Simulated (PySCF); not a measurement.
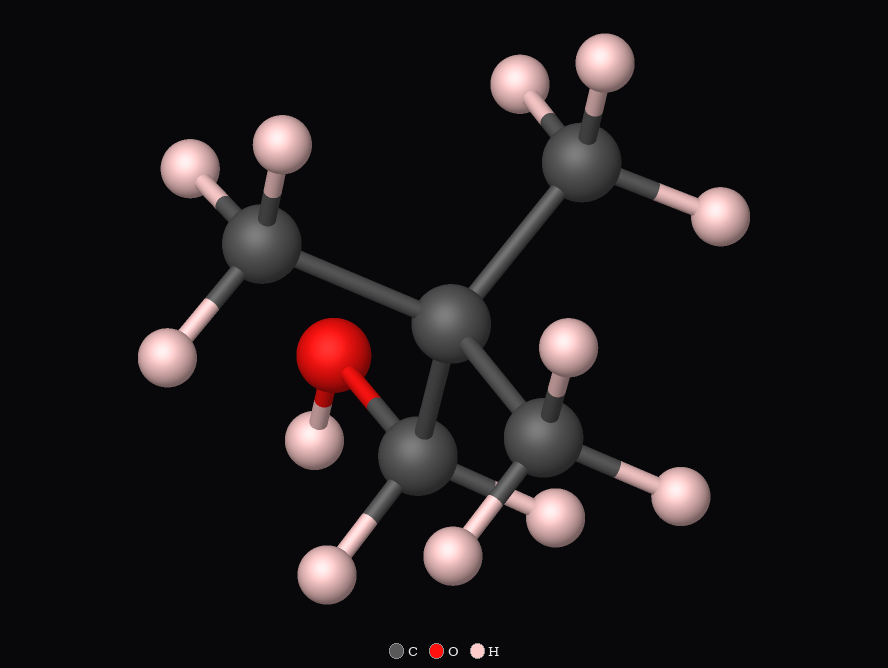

Simulated data, not a measurement (program: PySCF).

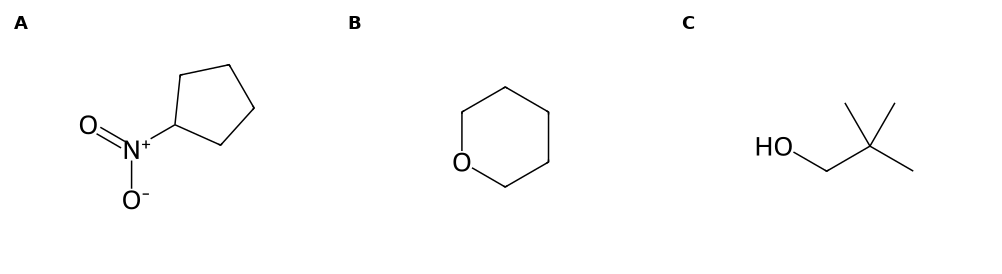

Question: The first picture shows one of the molecules drawn in the second. Which?

Answer: C, `CC(C)(C)CO`.

Run times: 3 timed runs behind this (inputs of 16 to 18 atoms) took 70 s to 3.5 min of wall time each, on one thread of Arm Neoverse V1. The hosts were shared with other jobs.
